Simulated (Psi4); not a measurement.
**quartet C3H2O+ at 4 levels**

Aim: a comparison of 4 runs (U-r2SCAN/6-311+G**, UB3LYP/6-311+G**, UBHLYP/6-311+G**, UM06-L/6-311+G**) of quartet C3H2O+. 

The results are computed with Psi4 1.11.

1 further run of the same task is left out (set aside as unsound or not needed).

## (1) The structure to begin with

C3H2O+: 6 atoms, total charge +1, spin state quartet. As SMILES of the parent species, `O=C1[CH][CH+]1`. Geometry: relaxed at GFN2-xTB. That shape belongs to the parent species and isn't relaxed for this state.

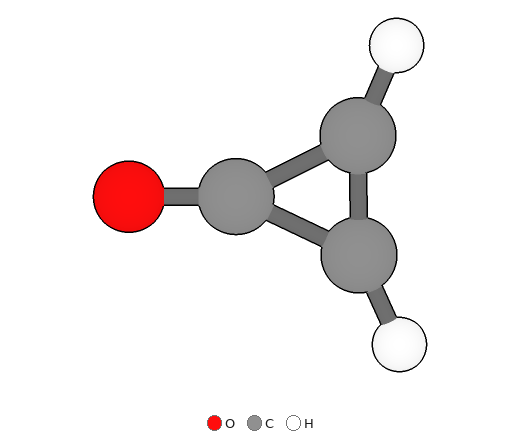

The structure, seen from a chosen angle (oxygen red, carbon grey, hydrogen white).

## (2) Energy and gradient at U-r2SCAN/6-311+G(d,p) (run 1)

job.py

```python
import psi4

psi4.set_memory(1600000000)
psi4.set_num_threads(1)
psi4.core.set_output_file('output.dat', False)

m = psi4.geometry("""
1 4
O
C 1 1.154865
C 2 1.476216 1 153.12332
C 3 1.312909 2 63.41256 1 -179.79628
H 3 1.077293 4 156.7723 2 179.95101
H 4 1.07752 3 156.57638 5 0.1132
symmetry c1
no_reorient
no_com
""")

options = {'reference': 'uks', 'puream': True, 'e_convergence': 1e-09, 'd_convergence': 1e-08, 'scf_type': 'pk', 'dft_radial_points': 99, 'dft_spherical_points': 590, 'maxiter': 200}
psi4.set_options(options)

E, wfn = psi4.gradient("r2scan/6-311+G**", return_wfn=True)
print('gradient / Eh bohr^-1')
print(E.np.round(6))
print(f'energy = {wfn.energy():.10f} Eh')
```

Launch:

```console
$ python job.py
```

output.dat:

```text
[...]
  Running in c1 symmetry.
[...]
  Nuclear repulsion =   96.138080972308998
[...]
  Multiplicity = 4
[...]
  Nalpha       = 15
  Nbeta        = 12
[...]
    Number of basis functions: 100
[...]
   @UKS iter   1:  -189.80615592194749    3.73613e-01   6.97008e-03 DIIS/ADIIS
[...]
   @UKS iter  15:  -190.05935386035736   -1.79057e-12   6.51594e-09 DIIS
[...]
   @S^2 Observed:                3.783058645E+00
[...]
  @UKS Final Energy:  -190.05935386035736
   => Energetics <=
    Nuclear Repulsion Energy =             96.1380809723089982
    One-Electron Energy =                -439.0269665476590717
    Two-Electron Energy =                 178.0197642858047971
    DFT Exchange-Correlation Energy =     -25.1902325708120998
    Empirical Dispersion Energy =           0.0000000000000000
    VV10 Nonlocal Energy =                  0.0000000000000000
    Total Energy =                       -190.0593538603573620
[...]
  -Total Gradient:
     Atom            X                  Y                   Z
    ------   -----------------  -----------------  -----------------
       1       -0.000045778411    -0.000061766209     0.035198070061
       2        0.000045025950    -0.000867371138    -0.022758275365
       3       -0.000624886471     0.196292633357    -0.007949061548
       4        0.000694760268    -0.195354404562    -0.007930790864
       5       -0.000032473841     0.004425636845     0.001389096796
       6       -0.000038023445    -0.004431969024     0.001249539174
[...]
```

Standard output:

```text
gradient / Eh bohr^-1
[[-4.60000e-05 -6.20000e-05  3.51980e-02]
 [ 4.50000e-05 -8.67000e-04 -2.27580e-02]
 [-6.25000e-04  1.96293e-01 -7.94900e-03]
 [ 6.95000e-04 -1.95354e-01 -7.93100e-03]
 [-3.20000e-05  4.42600e-03  1.38900e-03]
 [-3.80000e-05 -4.43200e-03  1.25000e-03]]
energy = -190.0593538604 Eh
```

Run time: 1.7 min. Hardware: 1 thread of Intel Xeon Platinum 8259CL at 2.50GHz (Skylake/Cascade Lake), shared host; peak memory 0.77 GiB.

## (3) The energy at UB3LYP/6-311+G(d,p) (run 2)

job.json

```json
{
 "schema_name": "qcschema_input",
 "schema_version": 1,
 "molecule": {
  "schema_name": "qcschema_molecule",
  "schema_version": 2,
  "symbols": ["O", "C", "C", "C", "H", "H"],
  "geometry": [-0.6396534, -2.67418923, 2.55056335, -0.27644803, -1.1170738, 1.06521972, 1.36784046, 0.38081761, -0.61845067, -1.04904366, 0.94093243, -0.64065495, 3.32790219, 0.53082407, -1.14768737, -2.73059756, 1.93870783, -1.20899008],
  "molecular_charge": 1,
  "molecular_multiplicity": 4,
  "fix_symmetry": "c1",
  "fix_com": true,
  "fix_orientation": true
 },
 "driver": "energy",
 "model": {
  "method": "b3lyp",
  "basis": "6-311+G**"
 },
 "keywords": {
  "reference": "uks",
  "puream": true,
  "e_convergence": 1e-09,
  "d_convergence": 1e-08,
  "scf_type": "pk",
  "dft_radial_points": 99,
  "dft_spherical_points": 590,
  "maxiter": 200,
  "scf_properties": ["QUADRUPOLE", "DIPOLE", "WIBERG_LOWDIN_INDICES"]
 }
}
```

Launch:

```console
$ psi4 --qcschema job.json -n 1 --memory 1600MB
```

stdout:

```text
[...]
  Running in c1 symmetry.
[...]
  Nuclear repulsion =   96.138104627024305
[...]
  Multiplicity = 4
[...]
  Nalpha       = 15
  Nbeta        = 12
[...]
    Number of basis functions: 100
[...]
   @UKS iter   1:  -189.95787241865111    2.97228e-01   6.17730e-03 DIIS/ADIIS
[...]
   @UKS iter  15:  -190.15242675076726   -2.55795e-12   4.38792e-09 DIIS
[...]
   @S^2 Observed:                3.775724240E+00
[...]
  @UKS Final Energy:  -190.15242675076726
   => Energetics <=
    Nuclear Repulsion Energy =             96.1381046270243047
    One-Electron Energy =                -439.0622142560303587
    Two-Electron Energy =                 173.2114802722373383
    DFT Exchange-Correlation Energy =     -20.4397973939985285
    Empirical Dispersion Energy =           0.0000000000000000
    VV10 Nonlocal Energy =                  0.0000000000000000
    Total Energy =                       -190.1524267507672619
[...]
 Multipole Moments:
 ------------------------------------------------------------------------------------
     Multipole            Electronic (a.u.)      Nuclear  (a.u.)        Total (a.u.)
 ------------------------------------------------------------------------------------
 L = 1.  Multiply by 2.5417464519 to convert [e a0] to [Debye]
 Dipole X            :          4.2709919           -4.2658300            0.0051620
 Dipole Y            :         17.7455015          -17.6959245            0.0495770
 Dipole Z            :        -16.9315178           16.8845140           -0.0470039
 Magnitude           :                                                    0.0685120
 L = 2.  Multiply by 1.3450342976 to convert [e a0^2] to [Debye ang]
 Quadrupole XX       :        -50.8731869           40.0917696          -10.7814173
 Quadrupole XY       :         -9.7626034            9.2129219           -0.5496815
[...]
```

The result, in JSON:

```text
{
 "driver": "energy",
 "model": {
  "method": "b3lyp",
  "basis": "6-311+G**"
 },
 "success": true,
 "return_result": -190.15242675076726,
 "properties": {
  "calcinfo_nbasis": 100,
  "calcinfo_nmo": 100,
  "calcinfo_nalpha": 15,
  "calcinfo_nbeta": 12,
  "calcinfo_natom": 6,
  "nuclear_repulsion_energy": 96.1381046270243,
  "return_energy": -190.15242675076726,
  "scf_one_electron_energy": -439.06221425603036,
  "scf_two_electron_energy": 173.21148027223734,
  "scf_xc_energy": -20.43979739399853,
  "scf_dipole_moment": [0.005161979003839079, 0.049577024412478465, -0.04700386572237747],
  "scf_total_energy": -190.15242675076726,
  "scf_iterations": 15
 }
}
```

Wall time 43 s (1 thread of Intel Xeon Platinum 8259CL at 2.50GHz (Skylake/Cascade Lake), shared host); peak memory 0.69 GiB.

Run 3 isn't shown in full; the table further down has it.

## (4) A single-point energy at UM06-L/6-311+G(d,p) (run 4)

calc.inp

```
memory 1.6 GB

molecule system {
  1 4
  O
  C 1 r2
  C 2 r3 1 a3
  C 3 r4 2 a4 1 d4
  H 3 r5 4 a5 2 d5
  H 4 r6 3 a6 5 d6

  r2 = 1.154865
  r3 = 1.476216
  a3 = 153.12332
  r4 = 1.312909
  a4 = 63.41256
  d4 = -179.79628
  r5 = 1.077293
  a5 = 156.7723
  d5 = 179.95101
  r6 = 1.07752
  a6 = 156.57638
  d6 = 0.1132
  symmetry c1
}

set reference uks
set puream true
set e_convergence 1e-09
set d_convergence 1e-08
set scf_type pk
set dft_radial_points 99
set dft_spherical_points 590
set maxiter 200

energy("m06-l/6-311+G**")
```

Launch:

```console
$ psi4 -i calc.inp -o calc.out -n 1
```

calc.out:

```text
[...]
  Running in c1 symmetry.
[...]
  Nuclear repulsion =   96.138080972309027
[...]
  Multiplicity = 4
[...]
  Nalpha       = 15
  Nbeta        = 12
[...]
    Number of basis functions: 100
[...]
   @UKS iter   1:  -189.86770581421047    3.62707e-01   7.07869e-03 DIIS/ADIIS
[...]
   @UKS iter  15:  -190.13797675768603   -2.18847e-12   6.47711e-09 DIIS
[...]
   @S^2 Observed:                3.774828263E+00
[...]
  @UKS Final Energy:  -190.13797675768603
   => Energetics <=
    Nuclear Repulsion Energy =             96.1380809723090266
    One-Electron Energy =                -439.1114177774641689
    Two-Electron Energy =                 178.1182715256142899
    DFT Exchange-Correlation Energy =     -25.2829114781451523
    Empirical Dispersion Energy =           0.0000000000000000
    VV10 Nonlocal Energy =                  0.0000000000000000
    Total Energy =                       -190.1379767576860331
[...]
 Multipole Moments:
 ------------------------------------------------------------------------------------
     Multipole            Electronic (a.u.)      Nuclear  (a.u.)        Total (a.u.)
 ------------------------------------------------------------------------------------
 L = 1.  Multiply by 2.5417464519 to convert [e a0] to [Debye]
 Dipole X            :          0.0018014           -0.0018233           -0.0000219
 Dipole Y            :          0.0166744           -0.0155923            0.0010820
 Dipole Z            :         -1.6392746            2.6870730            1.0477984
 Magnitude           :                                                    1.0477989
[...]
```

Wall time 84 s (1 thread of Intel Xeon Platinum 8259CL at 2.50GHz (Skylake/Cascade Lake), shared host); peak memory 0.77 GiB.

## (5) All runs side by side

```
run               level      task  energy (Eh)  HOMO energy (eV)   ⟨S²⟩  wall time
  1  U-r2SCAN/6-311+G**  gradient  -190.059354            -10.54  3.783    1.7 min
  2    UB3LYP/6-311+G**    energy  -190.152427            -11.19  3.776       43 s
  3    UBHLYP/6-311+G**  gradient  -190.045657            -12.71  3.805       53 s
  4    UM06-L/6-311+G**    energy  -190.137977            -10.23  3.775       84 s
```

## (6) Outcome

| quantity | value |
| --- | --- |
| run 4: total energy | -190.13798 Eh |
| run 4: HOMO energy (highest over α and β) | -10.23 eV |
| run 4: ⟨S²⟩ | 3.775 |

**Reading.** Totals of different functionals can't be ranked against each other. All runs together took 4.7 min, the longest 1.7 min.
